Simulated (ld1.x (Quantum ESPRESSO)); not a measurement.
Run report: Ti, pseudopotential generation

Titanium (Ti, Z = 22), core [Ne] 3s2, reference valence 3p6 3d2 4s2 4p0, valence charge 10. Level asked for: ultrasoft potential, PBE, scalar-relativistic, made with ld1.x (Quantum ESPRESSO) 7.5.

Input file:
```
 &input
   title='Ti', zed=22., rel=1, dft='PBE', iswitch=3,
   config='[Ar] 3d2 4s2 4p0',
   nld=3, rlderiv=2.60, eminld=-5.0, emaxld=5.0, deld=0.02
 /
 &inputp
   pseudotype=3, tm=.true., lloc=-1, rcloc=1.55,
   nlcc=.false.,
   file_pseudopw='Ti.UPF', file_wfcaegen='ae.wfc', file_wfcncgen='nc.wfc', file_beta='beta', file_chi='chi', file_wfcusgen='us.wfc'
 /
6
4S  1  0   2.00   0.00  2.20  2.40  0.0
4S  1  0   0.00   4.85  2.20  2.40  0.0
3P  2  1   6.00   0.00  1.50  1.80  0.0
4P  3  1   0.00   0.00  1.50  1.80  0.0
3D  3  2   2.00   0.00  0.85  1.15  0.0
3D  3  2   0.00   0.75  0.85  1.15  0.0
 &test
   configts(1)='3p6 3d2 4s2 4p0'
 /
```

Run as:
```bash
ld1.x < Ti.in > Ti.out
```

Output:
```
     Program LD1 v.7.5
     --------------------------- All-electron run ----------------------------

     Ti
     scalar relativistic calculation

     atomic number is 22.00
     dft =PBE   lsd =0 sic =0 latt =0  beta=0.20 tr2=1.0E-14
     Exchange-correlation= PBE
                           (   1   4   3   4   0   0   0)
     mesh =1177 r(mesh) = 100.37945 a.u. xmin = -7.00 dx = 0.01250
     1 Ry =  13.60569312 eV, c = 137.03599908

     n l     nl                  e(Ry)          e(Ha)          e(eV)
     1 0     1S 1( 2.00)      -357.8563      -178.9282     -4868.8833
     2 0     2S 1( 2.00)       -39.4641       -19.7321      -536.9370
     2 1     2P 1( 6.00)       -32.6525       -16.3262      -444.2596
     3 0     3S 1( 2.00)        -4.6035        -2.3017       -62.6334
     3 1     3P 1( 6.00)        -2.8562        -1.4281       -38.8608
     3 2     3D 1( 2.00)        -0.3130        -0.1565        -4.2588
     4 0     4S 1( 2.00)        -0.3283        -0.1641        -4.4667
     4 1     4P 1( 0.00)        -0.1078        -0.0539        -1.4663

     final scf error:  4.4E-15 reached in  24 iterations

     Etot =   -1707.131133 Ry,    -853.565567 Ha,  -23226.702321 eV

     Ekin =    1721.499962 Ry,     860.749981 Ha,   23422.200193 eV
     Encl =   -4058.485530 Ry,   -2029.242765 Ha,  -55218.508665 eV
     Eh   =     713.696309 Ry,     356.848154 Ha,    9710.332963 eV
     Exc  =     -83.841874 Ry,     -41.920937 Ha,   -1140.726812 eV

     normalization and overlap integrals

     s(1S/1S) =  1.000000  <r> =   0.0696  <r2> =    0.0065  r(max) =   0.0455
     s(2S/2S) =  1.000000  <r> =   0.3249  <r2> =    0.1249  r(max) =   0.2682
     s(2P/2P) =  1.000000  <r> =   0.2899  <r2> =    0.1037  r(max) =   0.2196
     s(3S/3S) =  1.000000  <r> =   1.0069  <r2> =    1.1699  r(max) =   0.8685
     s(3P/3P) =  1.000000  <r> =   1.0860  <r2> =    1.3907  r(max) =   0.9016
     s(3D/3D) =  1.000000  <r> =   1.6171  <r2> =    3.5729  r(max) =   0.9841
     s(4S/4S) =  1.000000  <r> =   3.5139  <r2> =   14.2499  r(max) =   2.9196
     s(4P/4P) =  1.000000  <r> =   4.8655  <r2> =   27.9402  r(max) =   3.7960

     ------------------------ End of All-electron run ------------------------

     --------------------- Generating US pseudopotential ---------------------

      Generating local potential from pseudized AE potential:
      Matching radius rcloc =   1.5500

      Local pseudo, rcloc= 1.543 Estimated cut-off energy=    10.38 Ry

      Wfc   4S  rcut= 2.190  Using Troullier-Martins method
      Wfc-us  4S rcutus= 2.420  Estimated cut-off energy=    20.57 Ry
     Message from routine find_coeff:
     giving up minimization, the error is still 0.1333E+03

      Wfc   4S  rcut= 2.190  Using Troullier-Martins method
      Wfc-us  4S rcutus= 2.420  Estimated cut-off energy=    16.49 Ry

      Wfc   3P  rcut= 1.505  Using Troullier-Martins method
      Wfc-us  3P rcutus= 1.793  Estimated cut-off energy=    26.22 Ry

      Wfc   4P  rcut= 1.505  Using Troullier-Martins method
      Wfc-us  4P rcutus= 1.793  Estimated cut-off energy=    49.06 Ry

      Wfc   3D  rcut= 0.847  Using Troullier-Martins method
      Wfc-us  3D rcutus= 1.143  Estimated cut-off energy=    85.57 Ry

      Wfc   3D  rcut= 0.847  Using Troullier-Martins method
      Wfc-us  3D rcutus= 1.143  Estimated cut-off energy=    88.75 Ry

       Warning: n=1, l=0 expected 0 nodes, found 1
       Setting wfc to zero for this iteration
       (This warning will only be printed once per wavefunction)

       Zero norm: self consistency problem; state:  3 (l=  0, j=0.0)

     ------------------- End of pseudopotential generation -------------------

     --------------------------- All-electron run ----------------------------

     Ti
     scalar relativistic calculation

     atomic number is 22.00
     dft =PBE   lsd =0 sic =0 latt =0  beta=0.20 tr2=1.0E-14
     Exchange-correlation= PBE
                           (   1   4   3   4   0   0   0)
     mesh =1177 r(mesh) = 100.37945 a.u. xmin = -7.00 dx = 0.01250
     1 Ry =  13.60569312 eV, c = 137.03599908

     n l     nl                  e(Ry)          e(Ha)          e(eV)
     1 0     1S 1( 2.00)      -357.8563      -178.9282     -4868.8833
     2 0     2S 1( 2.00)       -39.4641       -19.7321      -536.9370
     2 1     2P 1( 6.00)       -32.6525       -16.3262      -444.2596
     3 0     3S 1( 2.00)        -4.6035        -2.3017       -62.6334
     3 1     3P 1( 6.00)        -2.8562        -1.4281       -38.8608
     3 2     3D 1( 2.00)        -0.3130        -0.1565        -4.2588
     4 0     4S 1( 2.00)        -0.3283        -0.1641        -4.4667
     4 1     4P 1( 0.00)        -0.1078        -0.0539        -1.4663

     final scf error:  4.4E-15 reached in  24 iterations

     Etot =   -1707.131133 Ry,    -853.565567 Ha,  -23226.702321 eV

     Ekin =    1721.499962 Ry,     860.749981 Ha,   23422.200193 eV
     Encl =   -4058.485530 Ry,   -2029.242765 Ha,  -55218.508665 eV
     Eh   =     713.696309 Ry,     356.848154 Ha,    9710.332963 eV
     Exc  =     -83.841874 Ry,     -41.920937 Ha,   -1140.726812 eV

     normalization and overlap integrals

     s(1S/1S) =  1.000000  <r> =   0.0696  <r2> =    0.0065  r(max) =   0.0455
     s(2S/2S) =  1.000000  <r> =   0.3249  <r2> =    0.1249  r(max) =   0.2682
     s(2P/2P) =  1.000000  <r> =   0.2899  <r2> =    0.1037  r(max) =   0.2196
     s(3S/3S) =  1.000000  <r> =   1.0069  <r2> =    1.1699  r(max) =   0.8685
     s(3P/3P) =  1.000000  <r> =   1.0860  <r2> =    1.3907  r(max) =   0.9016
     s(3D/3D) =  1.000000  <r> =   1.6171  <r2> =    3.5729  r(max) =   0.9841
     s(4S/4S) =  1.000000  <r> =   3.5139  <r2> =   14.2499  r(max) =   2.9196
     s(4P/4P) =  1.000000  <r> =   4.8655  <r2> =   27.9402  r(max) =   3.7960

     ------------------------ End of All-electron run ------------------------

     Computing logarithmic derivative in   2.59277
       Zero norm: self consistency problem; state:  3 (l=  0, j=0.0)

       Warning: n=2, l=1 expected 0 nodes, found 1
       Setting wfc to zero for this iteration
       (This warning will only be printed once per wavefunction)

       Zero norm: self consistency problem; state:  3 (l=  0, j=0.0)
       Zero norm: self consistency problem; state:  1 (l=  1, j=0.0)

       Warning: n=3, l=2 expected 0 nodes, found 1
       Setting wfc to zero for this iteration
       (This warning will only be printed once per wavefunction)

       Zero norm: self consistency problem; state:  2 (l=  2, j=0.0)
       Zero norm: self consistency problem; state:  3 (l=  0, j=0.0)
       Zero norm: self consistency problem; state:  1 (l=  1, j=0.0)
       Zero norm: self consistency problem; state:  2 (l=  2, j=0.0)
       Zero norm: self consistency problem; state:  3 (l=  0, j=0.0)
       Zero norm: self consistency problem; state:  1 (l=  1, j=0.0)
       Zero norm: self consistency problem; state:  2 (l=  2, j=0.0)
       Zero norm: self consistency problem; state:  3 (l=  0, j=0.0)
       Zero norm: self consistency problem; state:  1 (l=  1, j=0.0)
       Zero norm: self consistency problem; state:  2 (l=  2, j=0.0)
       Zero norm: self consistency problem; state:  3 (l=  0, j=0.0)

 %%%%%%%%%%%%%%%%%%%%%%%%%%%%%%%%%%%%%%%%%%%%%%%%%%%%%%%%%%%%%%%%%%%%%%%%%%%%%%
     Error in routine run_pseudo (1):
     Errors in PS-KS equation
 %%%%%%%%%%%%%%%%%%%%%%%%%%%%%%%%%%%%%%%%%%%%%%%%%%%%%%%%%%%%%%%%%%%%%%%%%%%%%%

     stopping ...
```

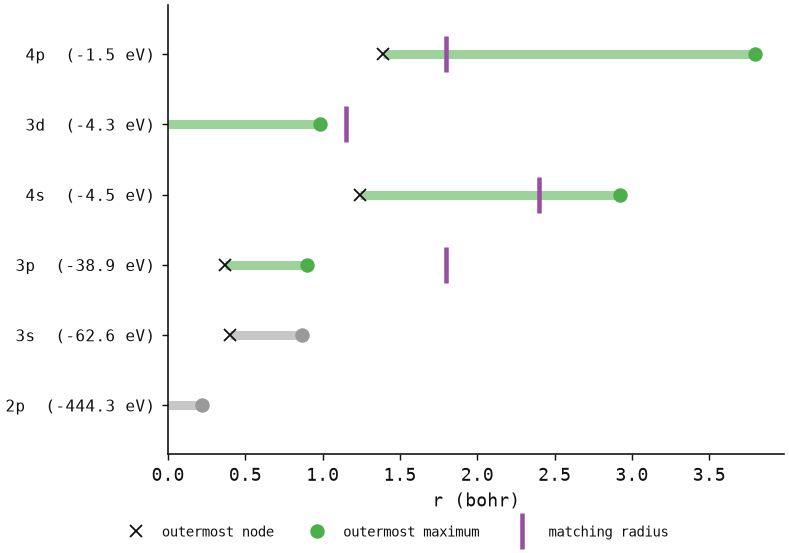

*Outer shells of the all-electron reference atom: each bar runs from the outermost node (or the nucleus) to the outermost maximum of u(r); the tick is the radius chosen for the pseudo-wave. Shells without a tick have no pseudo-wave of their own. Levels, nodes and maxima are from ld1.x, scalar-relativistic.*

- Radii against the shells: 3p: 1.80 bohr, outside the maximum; 4s: 2.40 bohr, between node and maximum; 3d: 1.15 bohr, outside the maximum; 4p: 1.80 bohr, between node and maximum.

Outcome:

- outcome: ended with an error
- hardware: 1 CPU thread, shared host
- wall time: 0.55 s

Diagnosis:

The generator stopped with the message “run_pseudo: Errors in PS-KS equation”. In words: the pseudo-atom solver did not find the valence states with the expected number of nodes, which is the usual sign of a ghost state.
